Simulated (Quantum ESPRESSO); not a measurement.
**Geometry relaxation, with input and output: P (part 1 of 3)**

P (slab, 31 atoms in the cell), computed with Kohn-Sham DFT of a periodic cell, PBE, GBRV 1.5 PBE, no spin polarisation (Quantum ESPRESSO 7.5).

The run did not end well.

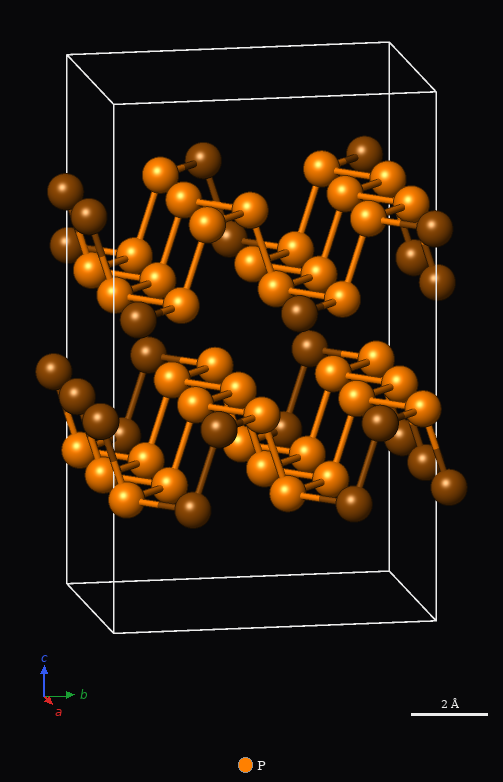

*The starting structure (ball-and-stick view of the cell of the calculation, with the vacuum cut short, seen slightly off an axis; neighbours outside the cell are drawn fainter). An atom can appear more than once, as a periodic image.*

Near neighbours in the periodic cell (some may lie outside the picture): P has 3 P at 2.22 to 2.28 Å; P has 2 P at 2.22 to 2.28 Å.

## The input
```
&CONTROL
  calculation = 'relax'
  prefix = 'pwscf'
  outdir = './tmp'
  pseudo_dir = './pseudo'
  tprnfor = .true.
  disk_io = 'low'
  nstep = 40
  forc_conv_thr = 0.0004
  etot_conv_thr = 1d-05
/
&SYSTEM
  ibrav = 0
  nat = 31
  ntyp = 1
  ecutwfc = 45
  ecutrho = 360
  nbnd = 97
  occupations = 'smearing'
  smearing = 'fd'
  degauss = 0.00367493
/
&ELECTRONS
  conv_thr = 6.2d-09
  electron_maxstep = 120
  mixing_beta = 0.5
/
&IONS
  ion_dynamics = 'bfgs'
/
ATOMIC_SPECIES
P     30.9738 p_pbe_v1.5.uspp.F.UPF
CELL_PARAMETERS angstrom
   6.6272000000    0.0000000000    0.0000000000
   0.0000000000    8.7526000000    0.0000000000
   0.0000000000    0.0000000000   18.3224252000
ATOMIC_POSITIONS crystal
P      0.0000000000    0.0403000000    0.2683364645
P      0.0000000000    0.4597000000    0.3865986693
P      0.2500000000    0.2097000000    0.2683364645
P      0.2500000000    0.2903000000    0.3865986693
P      0.2500000000    0.0403000000    0.5542702284
P      0.0000000000    0.2097000000    0.5542702284
P      0.0000000000    0.2903000000    0.6725324331
P      0.0000000000    0.5403000000    0.2683364645
P      0.0000000000    0.9597000000    0.3865986693
P      0.2500000000    0.7097000000    0.2683364645
P      0.2500000000    0.7903000000    0.3865986693
P      0.2500000000    0.5403000000    0.5542702284
P      0.2500000000    0.9597000000    0.6725324331
P      0.0000000000    0.7097000000    0.5542702284
P      0.0000000000    0.7903000000    0.6725324331
P      0.5000000000    0.0403000000    0.2683364645
P      0.5000000000    0.4597000000    0.3865986693
P      0.7500000000    0.2097000000    0.2683364645
P      0.7500000000    0.2903000000    0.3865986693
P      0.7500000000    0.0403000000    0.5542702284
P      0.7500000000    0.4597000000    0.6725324331
P      0.5000000000    0.2097000000    0.5542702284
P      0.5000000000    0.2903000000    0.6725324331
P      0.5000000000    0.5403000000    0.2683364645
P      0.5000000000    0.9597000000    0.3865986693
P      0.7500000000    0.7097000000    0.2683364645
P      0.7500000000    0.7903000000    0.3865986693
P      0.7500000000    0.5403000000    0.5542702284
P      0.7500000000    0.9597000000    0.6725324331
P      0.5000000000    0.7097000000    0.5542702284
P      0.5000000000    0.7903000000    0.6725324331
K_POINTS automatic
5 4 1 0 0 0
```

Machine: 8 threads of AMD EPYC (Zen 4), 24 GiB of memory available, shared host.

Launched with:
```bash
OMP_NUM_THREADS=1 mpirun -n 8 pw.x -in pw.in > pw.out
```

## The program's output
```
This program is part of the open-source Quantum ESPRESSO suite
     for quantum simulation of materials; please cite
         "P. Giannozzi et al., J. Phys.:Condens. Matter 21 395502 (2009);
         "P. Giannozzi et al., J. Phys.:Condens. Matter 29 465901 (2017);
         "P. Giannozzi et al., J. Chem. Phys. 152 154105 (2020);
          URL
     in publications or presentations arising from this work. More details at

     Message from routine setup:
     using ibrav=0 with symmetry is DISCOURAGED, use correct ibrav instead

     Subspace diagonalization in iterative solution of the eigenvalue problem:
     a serial algorithm will be used

     --------------------
     sticks:   dense  smooth     PW     G-vecs:    dense   smooth      PW
     Min         740     371    100               103402    36559    5152
     Max         741     372    101               103411    36564    5154
     Sum        5921    2975    803               827237   292489   41223

     Using Slab Decomposition

     bravais-lattice index     =            0
     lattice parameter (alat)  =      12.5236  a.u.
     unit-cell volume          =    7172.1063 (a.u.)^3
     number of atoms/cell      =           31
     number of atomic types    =            1
     number of electrons       =       155.00
     number of Kohn-Sham states=           97
     kinetic-energy cutoff     =      45.0000  Ry
     charge density cutoff     =     360.0000  Ry
     scf convergence threshold =      6.2E-09
     mixing beta               =       0.5000
     number of iterations used =            8  plain     mixing
     energy convergence thresh.=      1.0E-05
     force convergence thresh. =      4.0E-04
     Exchange-correlation=  SLA  PW   PBX  PBC
                           (   1   4   3   4   0   0   0)
     nstep                     =           40

     celldm(1)=  12.523593  celldm(2)=   0.000000  celldm(3)=   0.000000
     celldm(4)=   0.000000  celldm(5)=   0.000000  celldm(6)=   0.000000

     crystal axes: (cart. coord. in units of alat)
               a(1) = (   1.000000   0.000000   0.000000 )
               a(2) = (   0.000000   1.320709   0.000000 )
               a(3) = (   0.000000   0.000000   2.764731 )

     reciprocal axes: (cart. coord. in units 2 pi/alat)
               b(1) = (  1.000000  0.000000  0.000000 )
               b(2) = (  0.000000  0.757169  0.000000 )
               b(3) = (  0.000000  0.000000  0.361699 )

     PseudoPot. # 1 for P  read from file:
     p_pbe_v1.5.uspp.F.UPF
     Pseudo is Ultrasoft + core correction, Zval =  5.0
     Generated by new atomic code, or converted to UPF format
     Using radial grid of  903 points,  6 beta functions with:
                l(1) =   0
                l(2) =   0
                l(3) =   1
                l(4) =   1
                l(5) =   2
                l(6) =   2
     Q(r) pseudized with  8 coefficients,  rinner =    1.300   1.300   1.300
                                                       1.300   1.300

     atomic species   valence    mass     pseudopotential
     P                 5.00    30.97380     P ( 1.00)

      2 Sym. Ops. (no inversion) found ( 1 have fractional translation)

   Cartesian axes

     site n.     atom                  positions (alat units)
         1        P      tau(   1) = (   0.0000000   0.0532246   0.7418781  )
         2        P      tau(   2) = (   0.0000000   0.6071297   1.0688413  )
         3        P      tau(   3) = (   0.2500000   0.2769526   0.7418781  )
         4        P      tau(   4) = (   0.2500000   0.3834017   1.0688413  )
         5        P      tau(   5) = (   0.2500000   0.0532246   1.5324081  )
         6        P      tau(   6) = (   0.0000000   0.2769526   1.5324081  )
         7        P      tau(   7) = (   0.0000000   0.3834017   1.8593713  )
         8        P      tau(   8) = (   0.0000000   0.7135789   0.7418781  )
         9        P      tau(   9) = (   0.0000000   1.2674840   1.0688413  )
        10        P      tau(  10) = (   0.2500000   0.9373069   0.7418781  )
        11        P      tau(  11) = (   0.2500000   1.0437560   1.0688413  )
        12        P      tau(  12) = (   0.2500000   0.7135789   1.5324081  )
        13        P      tau(  13) = (   0.2500000   1.2674840   1.8593713  )
        14        P      tau(  14) = (   0.0000000   0.9373069   1.5324081  )
        15        P      tau(  15) = (   0.0000000   1.0437560   1.8593713  )
        16        P      tau(  16) = (   0.5000000   0.0532246   0.7418781  )
        17        P      tau(  17) = (   0.5000000   0.6071297   1.0688413  )
        18        P      tau(  18) = (   0.7500000   0.2769526   0.7418781  )
        19        P      tau(  19) = (   0.7500000   0.3834017   1.0688413  )
        20        P      tau(  20) = (   0.7500000   0.0532246   1.5324081  )
        21        P      tau(  21) = (   0.7500000   0.6071297   1.8593713  )
        22        P      tau(  22) = (   0.5000000   0.2769526   1.5324081  )
        23        P      tau(  23) = (   0.5000000   0.3834017   1.8593713  )
        24        P      tau(  24) = (   0.5000000   0.7135789   0.7418781  )
        25        P      tau(  25) = (   0.5000000   1.2674840   1.0688413  )
        26        P      tau(  26) = (   0.7500000   0.9373069   0.7418781  )
        27        P      tau(  27) = (   0.7500000   1.0437560   1.0688413  )
        28        P      tau(  28) = (   0.7500000   0.7135789   1.5324081  )
        29        P      tau(  29) = (   0.7500000   1.2674840   1.8593713  )
        30        P      tau(  30) = (   0.5000000   0.9373069   1.5324081  )
        31        P      tau(  31) = (   0.5000000   1.0437560   1.8593713  )

     number of k points=     9  Fermi-Dirac smearing, width (Ry)=  0.0037
                       cart. coord. in units 2pi/alat
        k(    1) = (   0.0000000   0.0000000   0.0000000), wk =   0.1000000
        k(    2) = (   0.0000000   0.1892923   0.0000000), wk =   0.2000000
        k(    3) = (   0.0000000  -0.3785846   0.0000000), wk =   0.1000000
        k(    4) = (   0.2000000   0.0000000   0.0000000), wk =   0.2000000
        k(    5) = (   0.2000000   0.1892923   0.0000000), wk =   0.4000000
        k(    6) = (   0.2000000  -0.3785846   0.0000000), wk =   0.2000000
        k(    7) = (   0.4000000   0.0000000   0.0000000), wk =   0.2000000
        k(    8) = (   0.4000000   0.1892923   0.0000000), wk =   0.4000000
        k(    9) = (   0.4000000  -0.3785846   0.0000000), wk =   0.2000000

     Dense  grid:   827237 G-vectors     FFT dimensions: (  80, 100, 216)

     Smooth grid:   292489 G-vectors     FFT dimensions: (  54,  72, 150)

     Initial potential from superposition of free atoms

     starting charge     154.9950, renormalised to     155.0000

     negative rho (up, down):  1.113E-05 0.000E+00
     Starting wfcs are  124 randomized atomic wfcs

     Self-consistent Calculation

     iteration #  1     ecut=    45.00 Ry     beta= 0.50
     Davidson diagonalization with overlap
     ethr =  1.00E-02,  avg # of iterations =  2.9

     Threshold (ethr) on eigenvalues was too large:
     Diagonalizing with lowered threshold

     Davidson diagonalization with overlap
     ethr =  2.71E-04,  avg # of iterations =  6.4

     negative rho (up, down):  5.632E-06 0.000E+00

     total energy              =    -480.84071465 Ry
     estimated scf accuracy    <       0.42865255 Ry

     iteration #  2     ecut=    45.00 Ry     beta= 0.50
     Davidson diagonalization with overlap
     ethr =  2.77E-04,  avg # of iterations =  1.3

     negative rho (up, down):  3.427E-05 0.000E+00

     total energy              =    -480.83254345 Ry
     estimated scf accuracy    <       0.09922461 Ry

     iteration #  3     ecut=    45.00 Ry     beta= 0.50
     Davidson diagonalization with overlap
     c_bands:  1 eigenvalues not converged
     ethr =  6.40E-05,  avg # of iterations = 14.9

     negative rho (up, down):  1.638E-05 0.000E+00

     total energy              =    -480.77511280 Ry
     estimated scf accuracy    <       0.58426373 Ry

     iteration #  4     ecut=    45.00 Ry     beta= 0.50
     Davidson diagonalization with overlap
     ethr =  6.40E-05,  avg # of iterations = 11.3

     negative rho (up, down):  1.042E-05 0.000E+00

     total energy              =    -480.84522161 Ry
     estimated scf accuracy    <       0.04958776 Ry

     iteration #  5     ecut=    45.00 Ry     beta= 0.50
     Davidson diagonalization with overlap
     ethr =  3.20E-05,  avg # of iterations =  2.2

     negative rho (up, down):  1.004E-05 0.000E+00

     total energy              =    -480.84940567 Ry
     estimated scf accuracy    <       0.01554818 Ry

     iteration #  6     ecut=    45.00 Ry     beta= 0.50
     Davidson diagonalization with overlap
     ethr =  1.00E-05,  avg # of iterations = 11.6

     negative rho (up, down):  1.004E-05 0.000E+00

     total energy              =    -480.85022102 Ry
     estimated scf accuracy    <       0.00610609 Ry

     iteration #  7     ecut=    45.00 Ry     beta= 0.50
     Davidson diagonalization with overlap
     ethr =  3.94E-06,  avg # of iterations =  4.8

     negative rho (up, down):  1.010E-05 0.000E+00

     total energy              =    -480.85079240 Ry
     estimated scf accuracy    <       0.00080088 Ry

     iteration #  8     ecut=    45.00 Ry     beta= 0.50
     Davidson diagonalization with overlap
     ethr =  5.17E-07,  avg # of iterations =  8.4

     negative rho (up, down):  1.020E-05 0.000E+00

     total energy              =    -480.85135394 Ry
     estimated scf accuracy    <       0.00011678 Ry

     iteration #  9     ecut=    45.00 Ry     beta= 0.50
     Davidson diagonalization with overlap
     ethr =  7.53E-08,  avg # of iterations =  6.1

     negative rho (up, down):  1.028E-05 0.000E+00

     total energy              =    -480.85143384 Ry
     estimated scf accuracy    <       0.00002059 Ry

     iteration # 10     ecut=    45.00 Ry     beta= 0.50
     Davidson diagonalization with overlap
     ethr =  1.33E-08,  avg # of iterations =  5.4

     negative rho (up, down):  1.031E-05 0.000E+00

     total energy              =    -480.85144085 Ry
     estimated scf accuracy    <       0.00000821 Ry

[... 423 further cycles ...]
     iteration #  3     ecut=    45.00 Ry     beta= 0.50
     Davidson diagonalization with overlap
     ethr =  1.91E-08,  avg # of iterations =  2.6

     negative rho (up, down):  7.787E-06 0.000E+00

     total energy              =    -480.87589398 Ry
     estimated scf accuracy    <       0.00003580 Ry

     iteration #  4     ecut=    45.00 Ry     beta= 0.50
     Davidson diagonalization with overlap
     ethr =  1.91E-08,  avg # of iterations =  1.8

     negative rho (up, down):  7.750E-06 0.000E+00

     total energy              =    -480.87589733 Ry
     estimated scf accuracy    <       0.00000495 Ry

     iteration #  5     ecut=    45.00 Ry     beta= 0.50
     Davidson diagonalization with overlap
     ethr =  3.20E-09,  avg # of iterations =  5.2

     negative rho (up, down):  7.747E-06 0.000E+00

     total energy              =    -480.87589855 Ry
     estimated scf accuracy    <       0.00000347 Ry

     iteration #  6     ecut=    45.00 Ry     beta= 0.50
     Davidson diagonalization with overlap
     ethr =  2.24E-09,  avg # of iterations =  2.0

     negative rho (up, down):  7.745E-06 0.000E+00

     total energy              =    -480.87589912 Ry
     estimated scf accuracy    <       0.00000012 Ry

     iteration #  7     ecut=    45.00 Ry     beta= 0.50
     Davidson diagonalization with overlap
     ethr =  7.83E-11,  avg # of iterations =  8.1

     negative rho (up, down):  7.743E-06 0.000E+00

     total energy              =    -480.87589943 Ry
     estimated scf accuracy    <       0.00000006 Ry

     iteration #  8     ecut=    45.00 Ry     beta= 0.50
     Davidson diagonalization with overlap
     ethr =  4.14E-11,  avg # of iterations =  2.2

     negative rho (up, down):  7.742E-06 0.000E+00

     total energy              =    -480.87589944 Ry
     estimated scf accuracy    <       0.00000002 Ry

     iteration #  9     ecut=    45.00 Ry     beta= 0.50
     Davidson diagonalization with overlap
     ethr =  1.32E-11,  avg # of iterations =  2.0

     negative rho (up, down):  7.742E-06 0.000E+00

     total energy              =    -480.87589944 Ry
     estimated scf accuracy    <          2.0E-09 Ry

     iteration # 10     ecut=    45.00 Ry     beta= 0.50
     Davidson diagonalization with overlap
     ethr =  1.29E-12,  avg # of iterations =  5.3

     negative rho (up, down):  7.741E-06 0.000E+00

     total energy              =    -480.87589944 Ry
     estimated scf accuracy    <          8.2E-10 Ry

     iteration # 11     ecut=    45.00 Ry     beta= 0.50
     Davidson diagonalization with overlap
     ethr =  5.28E-13,  avg # of iterations =  2.7

     negative rho (up, down):  7.741E-06 0.000E+00

     total energy              =    -480.87589944 Ry
     estimated scf accuracy    <          2.5E-10 Ry

     iteration # 12     ecut=    45.00 Ry     beta= 0.50
     Davidson diagonalization with overlap
     ethr =  1.62E-13,  avg # of iterations =  4.4

     negative rho (up, down):  7.741E-06 0.000E+00

     End of self-consistent calculation

          k = 0.0000 0.0000 0.0000 ( 36537 PWs)   bands (ev):
```

The PBE relaxation behind this (31 atoms in its input) lasted 96 min of wall time on 8 MPI ranks of AMD EPYC 9B14 (Zen 4). The machine was shared with other jobs, which can slow a run.
